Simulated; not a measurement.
## Molecular dynamics, with input and output: CH$_{6}$FNOSi (part 1 of 3)

- system: CH$_{6}$FNOSi
- method: RKS B3LYP-D4/STO-3G

It belongs to a series of runs on one base structure; here: dynamics from the start.

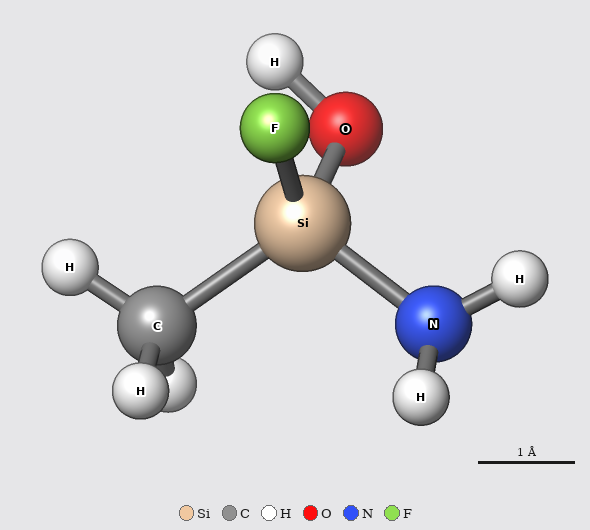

**Figure 1.** The input geometry (ball-and-stick view, seen at a tilt). Bond lengths as drawn: C–H 1.10 Å, C–Si 1.88 Å, F–Si 1.64 Å, H–N 1.04 Å, H–O 1.02 Å, N–Si 1.74 Å and O–Si 1.71 Å.

## Summary

| quantity | value |
| --- | --- |
| outcome | finished |
| mean temperature over the second half | 177 K |
| trajectory | 250 steps, 62.5 fs |
| ensemble | nvt_nose_hoover |
| temperature in the input | 300.0 K |
| time step | 0.25 fs |
| potential energy (last step) | −15075.6946 eV |
| mean-field energy (last step) | −15075.3507 eV |
| largest force (length of the vector) (last step) | 1.947 eV/Å |
| hardware | 1 thread of Arm Neoverse V2, 24 GiB of memory available, shared host |
| wall time | 7.4 min |
| peak memory | 0.1 GiB |

## Notes

So short a trajectory is not equilibrated. The temperature stays far from the 300 K of the thermostat over the second half: the run isn't equilibrated.

## The input
```yaml
crystal:
  periodic: [false, false, false]
  atoms:
    - { symbol: Si, position_ang: [0.063221, 0.087011, -0.016499] }
    - { symbol: C, position_ang: [-0.07551, -0.063933, 1.852004] }
    - { symbol: H, position_ang: [-1.124359, -0.053924, 2.175431] }
    - { symbol: H, position_ang: [0.37509, -0.994322, 2.220566] }
    - { symbol: H, position_ang: [0.432676, 0.773544, 2.346108] }
    - { symbol: O, position_ang: [1.652808, 0.244243, -0.614259] }
    - { symbol: H, position_ang: [2.082989, -0.668098, -0.444799] }
    - { symbol: "N", position_ang: [-0.71964, 1.562617, -0.504638] }
    - { symbol: H, position_ang: [-1.680531, 1.708088, -0.128148] }
    - { symbol: H, position_ang: [-0.764529, 1.73474, -1.53175] }
    - { symbol: F, position_ang: [-0.577515, -1.258567, -0.699016] }
basis:
  gaussian: { orbitals: STO-3G }
hamiltonian:
  xc: b3lyp
  dispersion: d4
md:
  timestep: 0.25
  n_steps: 250
  ensemble: nvt_nose_hoover
  temperature: 300.0
  initial_velocities: maxwell_boltzmann
  seed: 232492
```

Launched with:
```bash
dft run input.yaml --threads 1 --pin off --max-ram 2048MiB --backend cpu --events-out ev --progress --plain --runs-dir out
```

## Output
```
Engine: dft, aarch64-unknown-linux-gnu
Functional definition: B3LYP
  parameter a0 = 0.2
  parameter ax = 0.72
  parameter ac = 0.81
  exchange = (1 - a0 - ax)*slater_x + ax*b88_x + a0*exact_x
  correlation = (1 - ac)*vwn_rpa_c + ac*lyp_c
501 factors; integrals over basis functions are off by at most 9.5e-6 eV
mean field evaluation 1: about -15072.0991 eV, gradient 3.2e1 eV
mean field evaluation 2: about -15072.3171 eV, gradient 3.3e1 eV
mean field evaluation 4: about -15075.6202 eV, gradient 8.5e-1 eV
mean field evaluation 8: about -15075.5859 eV, gradient 6.9e-3 eV
mean field -15075.58585234 eV, -554.0175614744 hartree, gradient 4.1e-5 eV, S^2 0.000000; 0 other end points of the search recorded, 0 dependent functions left out
the calculation of the forces begins
reference -15075.58604156 eV, -554.0175684280 hartree; 25, 25 occupied and 10, 10 virtual orbitals, 501 factors
md step     0: t =     0.00 fs  T =   300.0 K  F+E_penalty+E_count = -15075.92883368 eV  E_kin = 0.349002 eV  conserved = -15075.57983168 eV  (21 SCF iters)
these checks for a lower state are left out or cut short: starts, cluster_reference, orbital_swaps, neighbouring_geometries, increment
501 factors; integrals over basis functions are off by at most 9.6e-6 eV
mean field evaluation 16: about -15075.5826 eV, gradient 5.2e-4 eV
mean field -15075.58259122 eV, -554.0174416304 hartree, gradient 1.5e-5 eV, S^2 0.000000; 0 other end points of the search recorded, 0 dependent functions left out
the calculation of the forces begins
reference -15075.58278053 eV, -554.0174485873 hartree; 25, 25 occupied and 10, 10 virtual orbitals, 501 factors
md step     1: t =     0.25 fs  T =   297.2 K  F+E_penalty+E_count = -15075.92555887 eV  E_kin = 0.345734 eV  conserved = -15075.57982505 eV  (20 SCF iters)
[... from here on the SCF iterations and repeated set-up lines of each step are left out, up to the last step ...]
md step     2: t =     0.50 fs  T =   288.5 K  F+E_penalty+E_count = -15075.91542398 eV  E_kin = 0.335648 eV  conserved = -15075.57977606 eV  (21 SCF iters)
md step     3: t =     0.75 fs  T =   274.7 K  F+E_penalty+E_count = -15075.89926112 eV  E_kin = 0.319574 eV  conserved = -15075.57968719 eV  (21 SCF iters)
md step     4: t =     1.00 fs  T =   257.0 K  F+E_penalty+E_count = -15075.87853289 eV  E_kin = 0.298968 eV  conserved = -15075.57956522 eV  (21 SCF iters)
md step     5: t =     1.25 fs  T =   237.1 K  F+E_penalty+E_count = -15075.85521209 eV  E_kin = 0.275791 eV  conserved = -15075.57942307 eV  (21 SCF iters)
md step     6: t =     1.50 fs  T =   216.9 K  F+E_penalty+E_count = -15075.83157754 eV  E_kin = 0.252303 eV  conserved = -15075.57927765 eV  (21 SCF iters)
md step     7: t =     1.75 fs  T =   198.4 K  F+E_penalty+E_count = -15075.80994708 eV  E_kin = 0.230805 eV  conserved = -15075.57914797 eV  (20 SCF iters)
md step     8: t =     2.00 fs  T =   183.4 K  F+E_penalty+E_count = -15075.79237972 eV  E_kin = 0.213336 eV  conserved = -15075.57905205 eV  (20 SCF iters)
md step     9: t =     2.25 fs  T =   173.1 K  F+E_penalty+E_count = -15075.78039497 eV  E_kin = 0.201404 eV  conserved = -15075.57900357 eV  (20 SCF iters)
md step    10: t =     2.50 fs  T =   168.3 K  F+E_penalty+E_count = -15075.77476138 eV  E_kin = 0.195770 eV  conserved = -15075.57900906 eV  (20 SCF iters)
md step    11: t =     2.75 fs  T =   168.8 K  F+E_penalty+E_count = -15075.77539644 eV  E_kin = 0.196353 eV  conserved = -15075.57906619 eV  (20 SCF iters)
md step    12: t =     3.00 fs  T =   173.9 K  F+E_penalty+E_count = -15075.78139972 eV  E_kin = 0.202265 eV  conserved = -15075.57916490 eV  (20 SCF iters)
md step    13: t =     3.25 fs  T =   182.2 K  F+E_penalty+E_count = -15075.79120926 eV  E_kin = 0.211958 eV  conserved = -15075.57928933 eV  (20 SCF iters)
md step    14: t =     3.50 fs  T =   192.1 K  F+E_penalty+E_count = -15075.80284884 eV  E_kin = 0.223476 eV  conserved = -15075.57942106 eV  (20 SCF iters)
md step    15: t =     3.75 fs  T =   201.8 K  F+E_penalty+E_count = -15075.81421593 eV  E_kin = 0.234734 eV  conserved = -15075.57954196 eV  (20 SCF iters)
md step    16: t =     4.00 fs  T =   209.6 K  F+E_penalty+E_count = -15075.82336206 eV  E_kin = 0.243797 eV  conserved = -15075.57963780 eV  (20 SCF iters)
md step    17: t =     4.25 fs  T =   214.1 K  F+E_penalty+E_count = -15075.82872200 eV  E_kin = 0.249110 eV  conserved = -15075.57969903 eV  (20 SCF iters)
md step    18: t =     4.50 fs  T =   214.6 K  F+E_penalty+E_count = -15075.82926973 eV  E_kin = 0.249651 eV  conserved = -15075.57972062 eV  (20 SCF iters)
md step    19: t =     4.75 fs  T =   210.6 K  F+E_penalty+E_count = -15075.82459662 eV  E_kin = 0.245010 eV  conserved = -15075.57970406 eV  (20 SCF iters)
md step    20: t =     5.00 fs  T =   202.3 K  F+E_penalty+E_count = -15075.81490759 eV  E_kin = 0.235389 eV  conserved = -15075.57965312 eV  (22 SCF iters)
md step    21: t =     5.25 fs  T =   190.4 K  F+E_penalty+E_count = -15075.80095908 eV  E_kin = 0.221535 eV  conserved = -15075.57957482 eV  (20 SCF iters)
md step    22: t =     5.50 fs  T =   175.9 K  F+E_penalty+E_count = -15075.78394676 eV  E_kin = 0.204635 eV  conserved = -15075.57947888 eV  (20 SCF iters)
md step    23: t =     5.75 fs  T =   160.0 K  F+E_penalty+E_count = -15075.76535875 eV  E_kin = 0.186167 eV  conserved = -15075.57937532 eV  (20 SCF iters)
md step    24: t =     6.00 fs  T =   144.2 K  F+E_penalty+E_count = -15075.74681392 eV  E_kin = 0.167738 eV  conserved = -15075.57927425 eV  (20 SCF iters)
md step    25: t =     6.25 fs  T =   129.7 K  F+E_penalty+E_count = -15075.72989824 eV  E_kin = 0.150927 eV  conserved = -15075.57918536 eV  (20 SCF iters)
md step    26: t =     6.50 fs  T =   117.9 K  F+E_penalty+E_count = -15075.71601334 eV  E_kin = 0.137126 eV  conserved = -15075.57911616 eV  (20 SCF iters)
md step    27: t =     6.75 fs  T =   109.5 K  F+E_penalty+E_count = -15075.70625396 eV  E_kin = 0.127425 eV  conserved = -15075.57907185 eV  (20 SCF iters)
md step    28: t =     7.00 fs  T =   105.3 K  F+E_penalty+E_count = -15075.70132279 eV  E_kin = 0.122525 eV  conserved = -15075.57905487 eV  (20 SCF iters)
md step    29: t =     7.25 fs  T =   105.5 K  F+E_penalty+E_count = -15075.70149012 eV  E_kin = 0.122698 eV  conserved = -15075.57906485 eV  (21 SCF iters)
md step    30: t =     7.50 fs  T =   109.8 K  F+E_penalty+E_count = -15075.70659763 eV  E_kin = 0.127788 eV  conserved = -15075.57909896 eV  (21 SCF iters)
md step    31: t =     7.75 fs  T =   118.0 K  F+E_penalty+E_count = -15075.71610145 eV  E_kin = 0.137257 eV  conserved = -15075.57915308 eV  (20 SCF iters)
md step    32: t =     8.00 fs  T =   129.2 K  F+E_penalty+E_count = -15075.72914144 eV  E_kin = 0.150250 eV  conserved = -15075.57922109 eV  (20 SCF iters)
md step    33: t =     8.25 fs  T =   142.4 K  F+E_penalty+E_count = -15075.74462977 eV  E_kin = 0.165686 eV  conserved = -15075.57929772 eV  (20 SCF iters)
md step    34: t =     8.50 fs  T =   156.7 K  F+E_penalty+E_count = -15075.76134072 eV  E_kin = 0.182346 eV  conserved = -15075.57937759 eV  (20 SCF iters)
md step    35: t =     8.75 fs  T =   171.0 K  F+E_penalty+E_count = -15075.77799913 eV  E_kin = 0.198958 eV  conserved = -15075.57945602 eV  (20 SCF iters)
md step    36: t =     9.00 fs  T =   184.2 K  F+E_penalty+E_count = -15075.79336045 eV  E_kin = 0.214283 eV  conserved = -15075.57952827 eV  (20 SCF iters)
md step    37: t =     9.25 fs  T =   195.3 K  F+E_penalty+E_count = -15075.80628580 eV  E_kin = 0.227186 eV  conserved = -15075.57959049 eV  (20 SCF iters)
md step    38: t =     9.50 fs  T =   203.5 K  F+E_penalty+E_count = -15075.81581008 eV  E_kin = 0.236705 eV  conserved = -15075.57963818 eV  (20 SCF iters)
md step    39: t =     9.75 fs  T =   208.1 K  F+E_penalty+E_count = -15075.82121050 eV  E_kin = 0.242121 eV  conserved = -15075.57966731 eV  (20 SCF iters)
md step    40: t =    10.00 fs  T =   208.9 K  F+E_penalty+E_count = -15075.82207156 eV  E_kin = 0.243022 eV  conserved = -15075.57967399 eV  (20 SCF iters)
md step    41: t =    10.25 fs  T =   205.8 K  F+E_penalty+E_count = -15075.81834427 eV  E_kin = 0.239360 eV  conserved = -15075.57965512 eV  (19 SCF iters)
md step    42: t =    10.50 fs  T =   199.0 K  F+E_penalty+E_count = -15075.81038973 eV  E_kin = 0.231498 eV  conserved = -15075.57960948 eV  (22 SCF iters)
md step    43: t =    10.75 fs  T =   189.3 K  F+E_penalty+E_count = -15075.79899261 eV  E_kin = 0.220218 eV  conserved = -15075.57953866 eV  (20 SCF iters)
md step    44: t =    11.00 fs  T =   177.7 K  F+E_penalty+E_count = -15075.78532918 eV  E_kin = 0.206690 eV  conserved = -15075.57944800 eV  (19 SCF iters)
md step    45: t =    11.25 fs  T =   165.4 K  F+E_penalty+E_count = -15075.77087760 eV  E_kin = 0.192382 eV  conserved = -15075.57934685 eV  (20 SCF iters)
md step    46: t =    11.50 fs  T =   153.8 K  F+E_penalty+E_count = -15075.75726741 eV  E_kin = 0.178911 eV  conserved = -15075.57924764 eV  (20 SCF iters)
md step    47: t =    11.75 fs  T =   144.3 K  F+E_penalty+E_count = -15075.74608113 eV  E_kin = 0.167847 eV  conserved = -15075.57916494 eV  (20 SCF iters)
md step    48: t =    12.00 fs  T =   138.0 K  F+E_penalty+E_count = -15075.73863319 eV  E_kin = 0.160490 eV  conserved = -15075.57911155 eV  (20 SCF iters)
md step    49: t =    12.25 fs  T =   135.5 K  F+E_penalty+E_count = -15075.73577044 eV  E_kin = 0.157681 eV  conserved = -15075.57909644 eV  (20 SCF iters)
md step    50: t =    12.50 fs  T =   137.2 K  F+E_penalty+E_count = -15075.73773466 eV  E_kin = 0.159658 eV  conserved = -15075.57912232 eV  (20 SCF iters)
md step    51: t =    12.75 fs  T =   142.7 K  F+E_penalty+E_count = -15075.74412184 eV  E_kin = 0.166024 eV  conserved = -15075.57918485 eV  (20 SCF iters)
md step    52: t =    13.00 fs  T =   151.1 K  F+E_penalty+E_count = -15075.75395021 eV  E_kin = 0.175808 eV  conserved = -15075.57927335 eV  (20 SCF iters)
md step    53: t =    13.25 fs  T =   161.3 K  F+E_penalty+E_count = -15075.76582466 eV  E_kin = 0.187631 eV  conserved = -15075.57937323 eV  (21 SCF iters)
md step    54: t =    13.50 fs  T =   171.9 K  F+E_penalty+E_count = -15075.77816240 eV  E_kin = 0.199925 eV  conserved = -15075.57946899 eV  (20 SCF iters)
md step    55: t =    13.75 fs  T =   181.5 K  F+E_penalty+E_count = -15075.78943349 eV  E_kin = 0.211175 eV  conserved = -15075.57954716 eV  (21 SCF iters)
md step    56: t =    14.00 fs  T =   189.2 K  F+E_penalty+E_count = -15075.79837117 eV  E_kin = 0.220122 eV  conserved = -15075.57959853 eV  (21 SCF iters)
md step    57: t =    14.25 fs  T =   194.2 K  F+E_penalty+E_count = -15075.80411816 eV  E_kin = 0.225912 eV  conserved = -15075.57961916 eV  (20 SCF iters)
md step    58: t =    14.50 fs  T =   196.1 K  F+E_penalty+E_count = -15075.80629272 eV  E_kin = 0.228162 eV  conserved = -15075.57961017 eV  (20 SCF iters)
md step    59: t =    14.75 fs  T =   195.1 K  F+E_penalty+E_count = -15075.80497566 eV  E_kin = 0.226945 eV  conserved = -15075.57957677 eV  (20 SCF iters)
md step    60: t =    15.00 fs  T =   191.4 K  F+E_penalty+E_count = -15075.80063804 eV  E_kin = 0.222721 eV  conserved = -15075.57953078 eV  (19 SCF iters)
md step    61: t =    15.25 fs  T =   185.9 K  F+E_penalty+E_count = -15075.79400818 eV  E_kin = 0.216216 eV  conserved = -15075.57947238 eV  (20 SCF iters)
md step    62: t =    15.50 fs  T =   179.1 K  F+E_penalty+E_count = -15075.78596699 eV  E_kin = 0.208300 eV  conserved = -15075.57941336 eV  (20 SCF iters)
md step    63: t =    15.75 fs  T =   171.8 K  F+E_penalty+E_count = -15075.77741232 eV  E_kin = 0.199863 eV  conserved = -15075.57935952 eV  (20 SCF iters)
md step    64: t =    16.00 fs  T =   164.8 K  F+E_penalty+E_count = -15075.76917104 eV  E_kin = 0.191730 eV  conserved = -15075.57931416 eV  (22 SCF iters)
md step    65: t =    16.25 fs  T =   158.7 K  F+E_penalty+E_count = -15075.76194297 eV  E_kin = 0.184598 eV  conserved = -15075.57927889 eV  (20 SCF iters)
md step    66: t =    16.50 fs  T =   153.9 K  F+E_penalty+E_count = -15075.75627705 eV  E_kin = 0.179018 eV  conserved = -15075.57925312 eV  (20 SCF iters)
md step    67: t =    16.75 fs  T =   150.8 K  F+E_penalty+E_count = -15075.75257527 eV  E_kin = 0.175394 eV  conserved = -15075.57923558 eV  (20 SCF iters)
md step    68: t =    17.00 fs  T =   149.6 K  F+E_penalty+E_count = -15075.75110948 eV  E_kin = 0.173999 eV  conserved = -15075.57922495 eV  (20 SCF iters)
md step    69: t =    17.25 fs  T =   150.4 K  F+E_penalty+E_count = -15075.75204003 eV  E_kin = 0.174995 eV  conserved = -15075.57922047 eV  (20 SCF iters)
md step    70: t =    17.50 fs  T =   153.4 K  F+E_penalty+E_count = -15075.75542669 eV  E_kin = 0.178443 eV  conserved = -15075.57922227 eV  (20 SCF iters)
md step    71: t =    17.75 fs  T =   158.4 K  F+E_penalty+E_count = -15075.76122703 eV  E_kin = 0.184300 eV  conserved = -15075.57923131 eV  (21 SCF iters)
md step    72: t =    18.00 fs  T =   165.4 K  F+E_penalty+E_count = -15075.76928295 eV  E_kin = 0.192408 eV  conserved = -15075.57924898 eV  (21 SCF iters)
md step    73: t =    18.25 fs  T =   174.0 K  F+E_penalty+E_count = -15075.77930042 eV  E_kin = 0.202472 eV  conserved = -15075.57927668 eV  (21 SCF iters)
md step    74: t =    18.50 fs  T =   184.0 K  F+E_penalty+E_count = -15075.79083055 eV  E_kin = 0.214042 eV  conserved = -15075.57931527 eV  (21 SCF iters)
md step    75: t =    18.75 fs  T =   194.7 K  F+E_penalty+E_count = -15075.80326049 eV  E_kin = 0.226508 eV  conserved = -15075.57936389 eV  (20 SCF iters)
md step    76: t =    19.00 fs  T =   205.5 K  F+E_penalty+E_count = -15075.81582521 eV  E_kin = 0.239107 eV  conserved = -15075.57942046 eV  (20 SCF iters)
md step    77: t =    19.25 fs  T =   215.7 K  F+E_penalty+E_count = -15075.82764328 eV  E_kin = 0.250961 eV  conserved = -15075.57948114 eV  (21 SCF iters)
md step    78: t =    19.50 fs  T =   224.5 K  F+E_penalty+E_count = -15075.83778041 eV  E_kin = 0.261141 eV  conserved = -15075.57954012 eV  (21 SCF iters)
md step    79: t =    19.75 fs  T =   231.0 K  F+E_penalty+E_count = -15075.84533895 eV  E_kin = 0.268755 eV  conserved = -15075.57959091 eV  (21 SCF iters)
md step    80: t =    20.00 fs  T =   234.7 K  F+E_penalty+E_count = -15075.84956214 eV  E_kin = 0.273053 eV  conserved = -15075.57962611 eV  (20 SCF iters)
md step    81: t =    20.25 fs  T =   235.1 K  F+E_penalty+E_count = -15075.84994352 eV  E_kin = 0.273532 eV  conserved = -15075.57963966 eV  (21 SCF iters)
md step    82: t =    20.50 fs  T =   232.1 K  F+E_penalty+E_count = -15075.84631982 eV  E_kin = 0.270031 eV  conserved = -15075.57962781 eV  (21 SCF iters)
md step    83: t =    20.75 fs  T =   225.9 K  F+E_penalty+E_count = -15075.83892873 eV  E_kin = 0.262789 eV  conserved = -15075.57958949 eV  (21 SCF iters)
md step    84: t =    21.00 fs  T =   217.0 K  F+E_penalty+E_count = -15075.82841682 eV  E_kin = 0.252445 eV  conserved = -15075.57952854 eV  (21 SCF iters)
md step    85: t =    21.25 fs  T =   206.3 K  F+E_penalty+E_count = -15075.81578179 eV  E_kin = 0.239990 eV  conserved = -15075.57945193 eV  (21 SCF iters)
md step    86: t =    21.50 fs  T =   194.8 K  F+E_penalty+E_count = -15075.80225685 eV  E_kin = 0.226646 eV  conserved = -15075.57937033 eV  (22 SCF iters)
md step    87: t =    21.75 fs  T =   183.7 K  F+E_penalty+E_count = -15075.78914694 eV  E_kin = 0.213705 eV  conserved = -15075.57929540 eV  (21 SCF iters)
md step    88: t =    22.00 fs  T =   173.9 K  F+E_penalty+E_count = -15075.77764850 eV  E_kin = 0.202355 eV  conserved = -15075.57923766 eV  (21 SCF iters)
md step    89: t =    22.25 fs  T =   166.3 K  F+E_penalty+E_count = -15075.76868607 eV  E_kin = 0.193512 eV  conserved = -15075.57920448 eV  (20 SCF iters)
md step    90: t =    22.50 fs  T =   161.4 K  F+E_penalty+E_count = -15075.76279759 eV  E_kin = 0.187714 eV  conserved = -15075.57919869 eV  (21 SCF iters)
md step    91: t =    22.75 fs  T =   159.1 K  F+E_penalty+E_count = -15075.76008821 eV  E_kin = 0.185069 eV  conserved = -15075.57921850 eV  (21 SCF iters)
md step    92: t =    23.00 fs  T =   159.3 K  F+E_penalty+E_count = -15075.76025435 eV  E_kin = 0.185280 eV  conserved = -15075.57925832 eV  (20 SCF iters)
md step    93: t =    23.25 fs  T =   161.4 K  F+E_penalty+E_count = -15075.76266502 eV  E_kin = 0.187724 eV  conserved = -15075.57931137 eV  (20 SCF iters)
md step    94: t =    23.50 fs  T =   164.7 K  F+E_penalty+E_count = -15075.76647167 eV  E_kin = 0.191562 eV  conserved = -15075.57936948 eV  (20 SCF iters)
md step    95: t =    23.75 fs  T =   168.4 K  F+E_penalty+E_count = -15075.77072859 eV  E_kin = 0.195854 eV  conserved = -15075.57942659 eV  (20 SCF iters)
md step    96: t =    24.00 fs  T =   171.6 K  F+E_penalty+E_count = -15075.77449635 eV  E_kin = 0.199666 eV  conserved = -15075.57947725 eV  (21 SCF iters)
md step    97: t =    24.25 fs  T =   173.8 K  F+E_penalty+E_count = -15075.77692748 eV  E_kin = 0.202154 eV  conserved = -15075.57951772 eV  (21 SCF iters)
md step    98: t =    24.50 fs  T =   174.2 K  F+E_penalty+E_count = -15075.77732962 eV  E_kin = 0.202628 eV  conserved = -15075.57954532 eV  (21 SCF iters)
md step    99: t =    24.75 fs  T =   172.4 K  F+E_penalty+E_count = -15075.77521240 eV  E_kin = 0.200599 eV  conserved = -15075.57955826 eV  (21 SCF iters)
md step   100: t =    25.00 fs  T =   168.3 K  F+E_penalty+E_count = -15075.77032114 eV  E_kin = 0.195810 eV  conserved = -15075.57955495 eV  (21 SCF iters)
```
